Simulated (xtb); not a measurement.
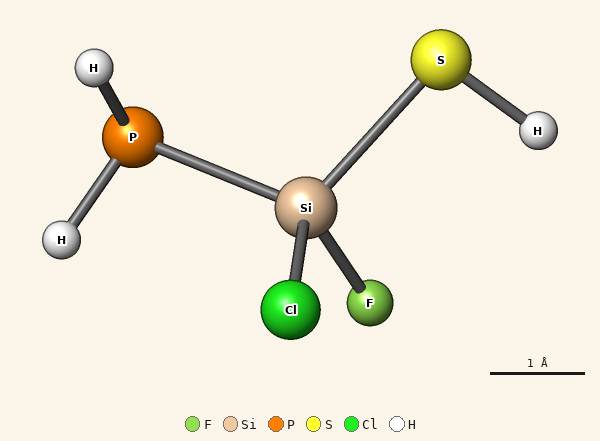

The input geometry (ball-and-stick view, seen at a tilt).

# Molecular dynamics, with input and output: SiPH$_{3}$SClF (part 1 of 2)

System: SiPH$_{3}$SClF.
Method: GFN2-xTB, GBSA solvent thf (xtb 6.7.1).

The geometry was optimised with GFN2-xTB.

### Input (struc.tmol)
```
$coord
     -0.726091358591     -2.488937491757      2.425648674117  f
      0.411833683518     -0.598470594491      0.311030022852  si
     -2.156457187664      2.761528595508      0.247550342874  p
      0.097307667335     -2.705575694684     -3.166141635504  s
      4.048218547326     -0.137420883783      1.367944395725  cl
     -0.726182065445      4.078841559176     -1.509721098225  h
     -0.986663804190      3.931645122151      2.283656542839  h
      0.212267266401     -4.949325001224     -2.065413962432  h
$end
```

### File xtb.inp
```
$md
   temp=700
   time=0.1
   step=4
   dump=4
   hmass=4
   shake=1
$end
```

Hardware: 1 thread of Intel Xeon (Granite Rapids), 176 GiB of memory available, shared host.

Run as:
```bash
xtb struc.tmol --input xtb.inp --md -u 0 --gbsa thf --gfn 2 -P 1 | tee run.log
```

### What the program printed
```
* xtb version 6.7.1
   ID    Z sym.   atoms
    1    9 f      1
    2   14 si     2
    3   15 p      3
    4   16 s      4
    5   17 cl     5
    6    1 h      6-8

           -------------------------------------------------
          |                Calculation Setup                |
           -------------------------------------------------

          program call               : xtb struc.tmol --input xtb.inp --md -u 0 --gbsa thf --gfn 2 -P 1
          coordinate file            : struc.tmol
          omp threads                :                     1

           -------------------------------------------------
          |                 G F N 2 - x T B                 |
           -------------------------------------------------

      * Hamiltonian:
        H0-scaling (s, p, d)           1.850000    2.230000    2.230000
        zeta-weighting                 0.500000
      * Dispersion:
        s8                             2.700000
        a1                             0.520000
        a2                             5.000000
        s9                             5.000000
      * Repulsion:
        kExp                           1.500000    1.000000
        rExp                           1.000000
      * Coulomb:
        alpha                          2.000000
        third order                    shell-resolved
        anisotropic                    true
        a3                             3.000000
        a5                             4.000000
        cn-shift                       1.200000
        cn-exp                         4.000000
        max-rad                        5.000000

      * Solvation model:               GBSA
        Solvent                        thf
        Parameter file                 internal GFN2-xTB/GBSA
        Dielectric constant                7.6000E+00
        Reference state                gsolv [1 M gas/solution]
        Free energy shift                  3.3994E-03 Eh       2.1331E+00 kcal/mol
        Temperature                        7.0000E+02 K
        Density                            8.8300E-01 kg/L
        Solvent mass                       7.2106E+01 g/mol
        Interaction kernel             Still
        Born radius scaling (c1)           1.5128E+00
        Born radii integrator          GBOBC
        Born offset                        6.0704E-04 a0       1.1471E-03 AA
        H-bond correction              true
        Ion screening                  false
        Surface tension                    1.0000E-05 Eh       1.5569E+01 dyn/cm
        Grid points                               230 per atom

          ...................................................
          :                      SETUP                      :
          :.................................................:
          :  # basis functions                  47          :
          :  # atomic orbitals                  43          :
          :  # shells                           17          :
          :  # electrons                        32          :
          :  max. iterations                   250          :
          :  Hamiltonian                  GFN2-xTB          :
          :  restarted?                      false          :
          :  GBSA solvation                   true          :
          :  PC potential                    false          :
          :  electronic temp.          300.0000000     K    :
          :  accuracy                    1.0000000          :
          :  -> integral cutoff          0.2500000E+02      :
          :  -> integral neglect         0.1000000E-07      :
          :  -> SCF convergence          0.1000000E-05 Eh   :
          :  -> wf. convergence          0.1000000E-03 e    :
          :  Broyden damping             0.4000000          :
          :  net charge                          0          :
          :  unpaired electrons                  0          :
          ...................................................

 iter      E             dE          RMSdq      gap      omega  full diag
   1    -18.3622809 -0.183623E+02  0.739E+00    4.82       0.0  T
   2    -18.4467914 -0.845105E-01  0.446E+00    4.15       1.0  T
   3    -18.4669484 -0.201570E-01  0.263E+00    4.62       1.0  T
   4    -18.4842470 -0.172986E-01  0.126E+00    4.14       1.0  T
   5    -18.4898103 -0.556332E-02  0.430E-01    4.31       1.0  T
   6    -18.4898390 -0.287277E-04  0.212E-01    4.32       1.0  T
   7    -18.4898211  0.179386E-04  0.113E-01    4.34       1.0  T
   8    -18.4898638 -0.427163E-04  0.576E-02    4.32       1.0  T
   9    -18.4898701 -0.624162E-05  0.471E-02    4.33       1.0  T
  10    -18.4898746 -0.454968E-05  0.332E-02    4.33       1.1  T
  11    -18.4898780 -0.341196E-05  0.159E-02    4.33       2.2  T
  12    -18.4898785 -0.457137E-06  0.408E-03    4.33       8.7  T
  13    -18.4898785 -0.291542E-07  0.209E-03    4.33      17.0  T
  14    -18.4898785 -0.548638E-08  0.152E-03    4.33      23.2  T
  15    -18.4898785 -0.437351E-08  0.711E-04    4.33      49.7  T
  16    -18.4898785 -0.740389E-09  0.249E-04    4.33     142.1  T

   *** convergence criteria satisfied after 16 iterations ***

         #    Occupation            Energy/Eh            Energy/eV
      -------------------------------------------------------------
         1        2.0000           -1.0824236             -29.4542
       ...           ...                  ...                  ...
        10        2.0000           -0.4794748             -13.0472
        11        2.0000           -0.4702648             -12.7966
        12        2.0000           -0.4689495             -12.7608
        13        2.0000           -0.4628306             -12.5943
        14        2.0000           -0.4437518             -12.0751
        15        2.0000           -0.4121056             -11.2140
        16        2.0000           -0.3992311             -10.8636 (HOMO)
        17                         -0.2400198              -6.5313 (LUMO)
        18                         -0.2222600              -6.0480
        19                         -0.1994052              -5.4261
        20                         -0.1837357              -4.9997
        21                         -0.1758342              -4.7847
       ...                                ...                  ...
        43                          1.0255231              27.9059
      -------------------------------------------------------------
                  HL-Gap            0.1592113 Eh            4.3324 eV
             Fermi-level           -0.3196255 Eh           -8.6975 eV

 SCC (total)                   0 d,  0 h,  0 min,  0.012 sec
 SCC setup                      ...        0 min,  0.000 sec (  1.659%)
 Dispersion                     ...        0 min,  0.000 sec (  0.258%)
 classical contributions        ...        0 min,  0.000 sec (  0.121%)
 integral evaluation            ...        0 min,  0.002 sec ( 15.410%)
 iterations                     ...        0 min,  0.007 sec ( 55.942%)
 molecular gradient             ...        0 min,  0.003 sec ( 25.751%)
 printout                       ...        0 min,  0.000 sec (  0.757%)

         :::::::::::::::::::::::::::::::::::::::::::::::::::::
         ::                     SUMMARY                     ::
         :::::::::::::::::::::::::::::::::::::::::::::::::::::
         :: total energy             -18.428076288560 Eh    ::
         :: total w/o Gsasa/hb       -18.418364087342 Eh    ::
         :: gradient norm              0.007436119686 Eh/a0 ::
         :: HOMO-LUMO gap              4.332359451864 eV    ::
         ::.................................................::
         :: SCC energy               -18.489869808506 Eh    ::
         :: -> isotropic ES            0.041609113177 Eh    ::
         :: -> anisotropic ES         -0.000100689937 Eh    ::
         :: -> anisotropic XC          0.000673999923 Eh    ::
         :: -> dispersion             -0.007461456687 Eh    ::
         :: -> Gsolv                  -0.012638843432 Eh    ::
         ::    -> Gelec               -0.002926642213 Eh    ::
         ::    -> Gsasa               -0.011022201330 Eh    ::
         ::    -> Ghb                 -0.002089364946 Eh    ::
         ::    -> Gshift               0.003399365057 Eh    ::
         :: repulsion energy           0.061793519945 Eh    ::
         :: add. restraining           0.000000000000 Eh    ::
         :: total charge              -0.000000000000 e     ::
         :::::::::::::::::::::::::::::::::::::::::::::::::::::

           -------------------------------------------------
          |                Property Printout                |
           -------------------------------------------------

    * Orbital Energies and Occupations

         #    Occupation            Energy/Eh            Energy/eV
      -------------------------------------------------------------
         1        2.0000           -1.0824236             -29.4542
       ...           ...                  ...                  ...
         4        2.0000           -0.6969081             -18.9638
         5        2.0000           -0.6279054             -17.0862
         6        2.0000           -0.5449841             -14.8298
         7        2.0000           -0.5444507             -14.8153
         8        2.0000           -0.5326703             -14.4947
         9        2.0000           -0.4994230             -13.5900
        10        2.0000           -0.4794748             -13.0472
        11        2.0000           -0.4702648             -12.7966
        12        2.0000           -0.4689495             -12.7608
        13        2.0000           -0.4628306             -12.5943
        14        2.0000           -0.4437518             -12.0751
        15        2.0000           -0.4121056             -11.2140
        16        2.0000           -0.3992311             -10.8636 (HOMO)
        17                         -0.2400198              -6.5313 (LUMO)
        18                         -0.2222600              -6.0480
        19                         -0.1994052              -5.4261
        20                         -0.1837357              -4.9997
        21                         -0.1758342              -4.7847
        22                         -0.1267165              -3.4481
        23                         -0.0724187              -1.9706
        24                         -0.0511054              -1.3906
        25                         -0.0467955              -1.2734
        26                         -0.0355184              -0.9665
        27                         -0.0230892              -0.6283
       ...                                ...                  ...
        43                          1.0255231              27.9059
      -------------------------------------------------------------
                  HL-Gap            0.1592113 Eh            4.3324 eV
             Fermi-level           -0.3196255 Eh           -8.6975 eV

     #   Z          covCN         q      C6AA      α(0)
     1   9 f        0.705    -0.273    12.034     4.096
     2  14 si       3.311     0.585   115.644    21.742
     3  15 p        2.885    -0.112   165.425    23.111
     4  16 s        1.800    -0.373   157.427    21.118
     5  17 cl       0.806    -0.205   105.514    15.714
     6   1 h        0.977     0.088     1.897     2.152
     7   1 h        0.977     0.072     2.061     2.243
     8   1 h        0.923     0.220     1.002     1.565

 Mol. C6AA /au·bohr⁶  :       2839.236566
 Mol. C8AA /au·bohr⁸  :     133905.903149
 Mol. α(0) /au        :         91.742399

Wiberg/Mayer (AO) data.
largest (>0.10) Wiberg bond orders for each atom

 ---------------------------------------------------------------------------
     #   Z sym  total        # sym  WBO       # sym  WBO       # sym  WBO
 ---------------------------------------------------------------------------
     1   9 f    1.184 --     2 si   1.066
     2  14 si   4.127 --     5 cl   1.076     1 f    1.066     4 s    0.962
                             3 p    0.952
     3  15 p    3.051 --     7 h    0.962     6 h    0.959     2 si   0.952
     4  16 s    2.072 --     2 si   0.962     8 h    0.929
     5  17 cl   1.255 --     2 si   1.076
     6   1 h    0.992 --     3 p    0.959
     7   1 h    0.995 --     3 p    0.962
     8   1 h    0.951 --     4 s    0.929
```

Time and hardware: the xtb run behind this (8 atoms in its input) took 0.25 s (wall time) on one thread of Intel Xeon 6975P-C (Granite Rapids). The machine was shared with other jobs.
